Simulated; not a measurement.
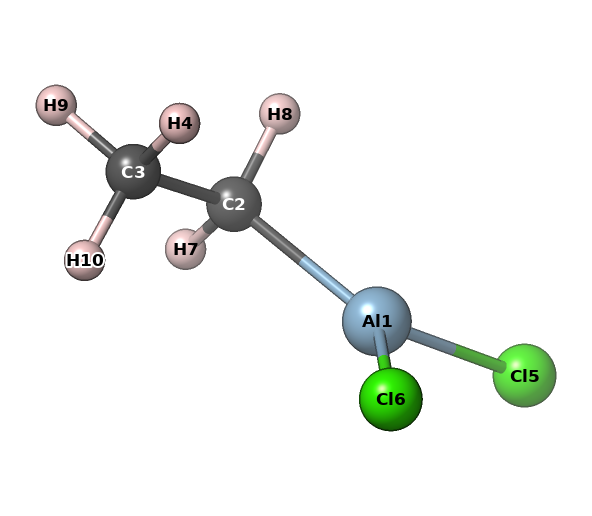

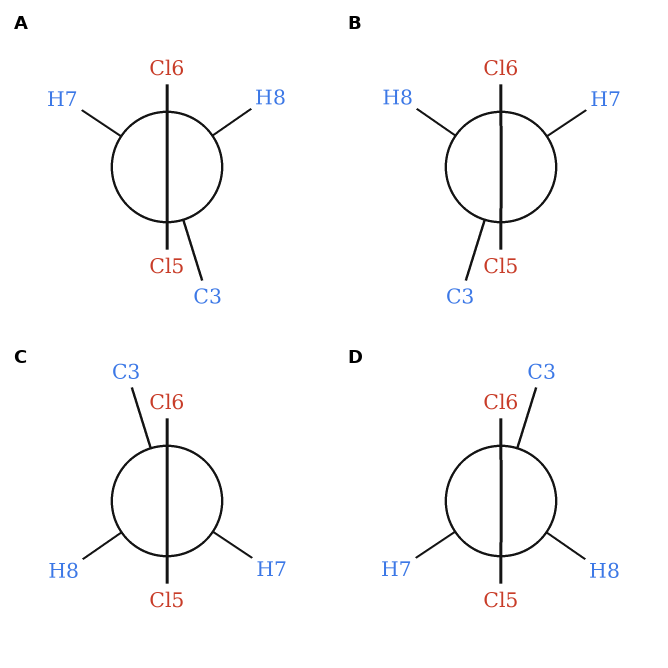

Depth is shown by fading: the farther an atom, the more it takes the colour of the background. Bonds that would overlap in a projection are set slightly apart. The computed structure is the end point of a PBE0-D4/def2-TZVP optimisation.

Which Newman projection shows the view along Al1–C2, with Al1 in front?

D. The torsion angle Cl5–Al1–C2–C3 is 180°, antiperiplanar (anti).

Time and hardware: the PBE0-D4/def2-TZVP run behind this (10 atoms in its input) took 5.2 min on 4 threads of Intel Xeon at 2.5 GHz. The host was shared, and the program was a development build.
